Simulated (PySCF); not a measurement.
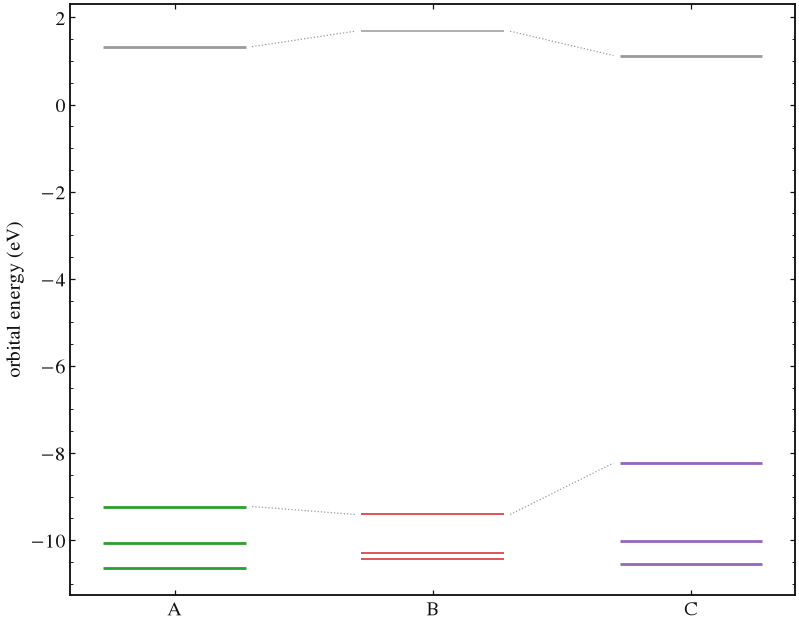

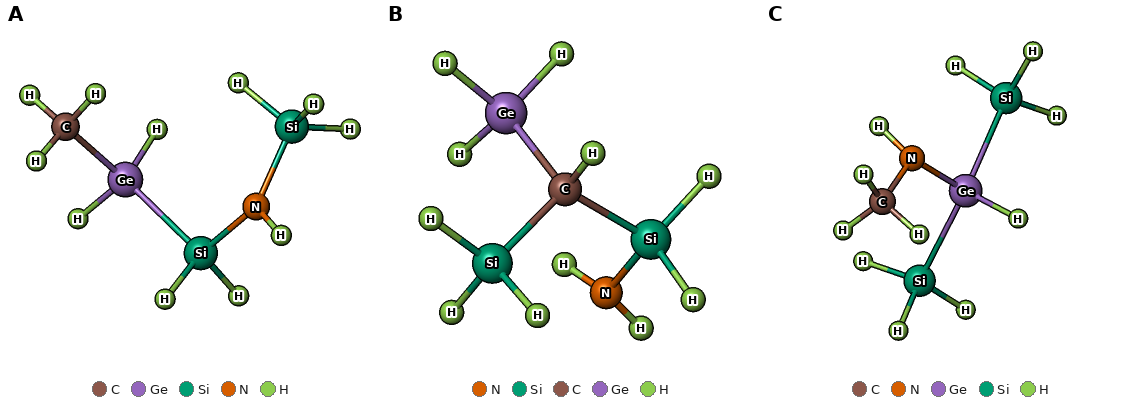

Related molecules: A is CH₁₁GeNSi₂, SMILES [CH3][GeH2][SiH2]N[SiH3], singlet; B is CH₁₁GeNSi₂, SMILES N[SiH2][C@H]([SiH3])[GeH3], singlet; C is CH₁₁GeNSi₂, SMILES C[NH][GeH]([SiH3])[SiH3], singlet. Frontier orbital energies, ωB97X-D/def2-SVPD with PySCF, at a GFN2-xTB geometry (no frequency check); drawn are at most three filled levels and, in grey, the LUMO with any level within 0.03 eV of it; dotted lines join the HOMOs and the LUMOs.

> What does the change do to the frontier levels?

From A to B the HOMO falls by 0.18 eV and the LUMO rises by 0.35 eV, so the separation goes from 10.56 to 11.10 eV. From A to C the HOMO rises by 1.00 eV and the LUMO falls by 0.20 eV, so the separation goes from 10.56 to 9.36 eV.

Limits of at least one run: empty levels above zero depend strongly on the basis; one conformer of a flexible molecule; the tight-binding geometry is rougher than a DFT one and adds to the error.

Time and hardware: 3 timed runs behind this (TDDFT wB97X-D/def2-SVPD; inputs of 16 atoms) took 64 to 78 s of wall time each, on one thread of Arm Neoverse V1. The hosts were shared with other jobs.
